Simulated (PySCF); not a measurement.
# C3H6O (SMILES CC1CO1) at 6 levels

Wanted: a comparison of 6 runs (HF/3-21G, B3LYP/6-31G*, BHLYP/def2-SVP, PBE/def2-SVP, SVWN5/def2-SVP, SCS-MP2/def2-SVP) of C3H6O. 

The calculation is run with PySCF 2.14.0.

3 further runs of the same task are left out: 3 set aside as unsound or not needed.

## (1) The structure to begin with

C3H6O: 10 atoms, total charge 0, spin state singlet. SMILES: `CC1CO1`. The C2–H8 distance was set to 1.962 Å, away from the relaxed value. At this shape a bond of the SMILES string is far longer than usual.

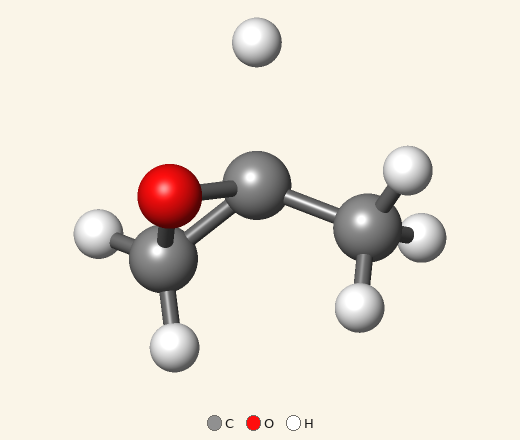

The structure, seen from a chosen angle (carbon grey, oxygen red, hydrogen white).

## (2) The energy at HF/3-21G (run 1)

Input file run.py:

```python
from pyscf import gto, scf

mol = gto.M(
    atom='''
C       -0.624233       0.478879      -1.401958
C       -0.386233      -0.158121      -0.070358
C       -1.381833      -0.126721       0.995542
O       -1.165633      -1.305021       0.236442
H       -1.693633       0.538379      -1.611958
H       -0.205933       1.488579      -1.424658
H       -0.150033      -0.100921      -2.197658
H        1.492600      -0.328400       0.468200
H       -2.331333       0.373479       0.816642
H       -1.069033      -0.178921       2.035542
''',
    basis='3-21g',
    max_memory=1860,
    verbose=4,
)

mf = scf.RHF(mol)
mf.conv_tol = 1e-10
mf.kernel()
if not mf.converged:
    mf = mf.newton().run(mf.mo_coeff, mf.mo_occ)

energy = mf.e_tot
print(f'total energy: {energy:.8f} hartree')
```

Run with:

```bash
$ OMP_NUM_THREADS=1 python run.py
```

Standard output:

```text
PySCF version 2.14.0

[... 68 lines left out ...]
converged SCF energy = -190.6768278284
total energy: -190.67682783 hartree
```

Wall time 0.8 s (1 thread of Intel Xeon at 2.70GHz, shared host); peak memory 0.1 GiB.

## (3) A single-point energy at B3LYP/6-31G(d) (spherical functions) (run 2)

Input file input.py:

```python
from pyscf import gto, dft

molecule = gto.Mole()
molecule.atom = '''
C     -0.624233     0.478879    -1.401958
C     -0.386233    -0.158121    -0.070358
C     -1.381833    -0.126721     0.995542
O     -1.165633    -1.305021     0.236442
H     -1.693633     0.538379    -1.611958
H     -0.205933     1.488579    -1.424658
H     -0.150033    -0.100921    -2.197658
H      1.492600    -0.328400     0.468200
H     -2.331333     0.373479     0.816642
H     -1.069033    -0.178921     2.035542
'''
molecule.max_memory = 1860
molecule.verbose = 4
molecule.charge = 0
molecule.basis = '6-31g*'
molecule.build()

calc0 = dft.RKS(molecule)
calc0.xc = 'b3lyp'
calc0.grids.level = 5
calc0.conv_tol = 1e-10
calc0.kernel()
if not calc0.converged:
    calc0 = calc0.newton().run(calc0.mo_coeff, calc0.mo_occ)

energy = calc0.e_tot
print('Final energy', energy)
```

Run with:

```bash
$ OMP_NUM_THREADS=1 python input.py
```

Standard output:

```text
PySCF version 2.14.0

[... 82 lines left out ...]
converged SCF energy = -192.986074344798
Final energy -192.9860743447982
```

It took 16 s on 1 thread of Intel Xeon at 2.70GHz, shared host; peak memory 0.35 GiB.

Runs 3 to 5 aren't shown in full; the table further down has their settings and results.

## (4) A single-point energy at SCS-MP2/def2-SVP (run 6)

Input file start.xyz:

```xyz
10
C3H6O
C     -0.624233     0.478879    -1.401958
C     -0.386233    -0.158121    -0.070358
C     -1.381833    -0.126721     0.995542
O     -1.165633    -1.305021     0.236442
H     -1.693633     0.538379    -1.611958
H     -0.205933     1.488579    -1.424658
H     -0.150033    -0.100921    -2.197658
H      1.492600    -0.328400     0.468200
H     -2.331333     0.373479     0.816642
H     -1.069033    -0.178921     2.035542
```

Input file input.py:

```python
from pyscf import gto, scf, mp

molecule = gto.M(
    atom='start.xyz',
    max_memory=1860,
    verbose=3,
    charge=0,
    basis='def2-svp',
)

myscf = scf.RHF(molecule)
myscf.conv_tol = 1e-10
myscf.kernel()
if not myscf.converged:
    myscf = myscf.newton().run(myscf.mo_coeff, myscf.mo_occ)

pt = mp.MP2(myscf, frozen=4).run()
energy = myscf.e_tot + 1.2 * pt.e_corr_os + pt.e_corr_ss / 3
print('Final energy', energy)
```

Run with:

```bash
$ OMP_NUM_THREADS=1 python input.py
```

Standard output:

```text
converged SCF energy = -191.620936286962
E(RMP2) = -192.242069697377  E_corr = -0.621133410414758
E(SCS-RMP2) = -192.237990206713  E_corr = -0.617053919750959
Final energy -192.2379902067128
```

Run time: 2.2 s. Hardware: 1 thread of Intel Xeon at 2.70GHz, shared host; peak memory 0.2 GiB.

## (5) The series

```
run                               level  integration grid  frozen core orbitals  energy (Eh)  dipole moment (D) of the reference  HOMO energy (eV)  LUMO energy (eV)  wall time
  1                            HF/3-21G                 –                     –  -190.676828                                2.68             -9.89              2.52      0.8 s
  2  B3LYP/6-31G* (spherical functions)                 5                     –  -192.986074                                2.17             -6.92             -1.54       16 s
  3                      BHLYP/def2-SVP                 5                     –  -192.713272                                2.30             -8.41             -0.56       32 s
  4                        PBE/def2-SVP                 5                     –  -192.614640                                2.03             -6.01             -2.38       23 s
  5                      SVWN5/def2-SVP                 5                     –  -191.210180                                1.99             -6.07             -2.44       15 s
  6                    SCS-MP2/def2-SVP                 –                     4  -192.237990                                2.60            -10.04              2.06      2.2 s
```

## (6) What came out

| quantity | value |
| --- | --- |
| run 6: total energy | -192.23799 Eh |
| run 6: dipole moment (Hartree–Fock density) | 2.60 D |
| run 6: HOMO energy (Hartree–Fock orbitals) | -10.04 eV |
| run 6: LUMO energy (Hartree–Fock orbitals) | 2.06 eV |
| run 6: HOMO–LUMO gap (Hartree–Fock orbitals) | 12.09 eV |
| run 6: correlation energy (4 core orbitals frozen) | -617.1 mEh |

**Reading.** Over runs 1, 2, 3, 4, 5 the dipole moment (its size) runs from 1.99 D (SVWN5/def2-SVP) to 2.68 D (HF/3-21G). The two ends differ in method and basis. Over runs 1, 2, 3, 4, 5 the HOMO–LUMO gap runs from 3.63 eV (PBE/def2-SVP) to 12.41 eV (HF/3-21G). Totals of different functionals can't be ranked against each other. In runs 1, 2, 3, 4, 5, 6 a closed-shell determinant meets a far-stretched bond, which it describes badly. All runs together took 88 s, the longest 32 s.
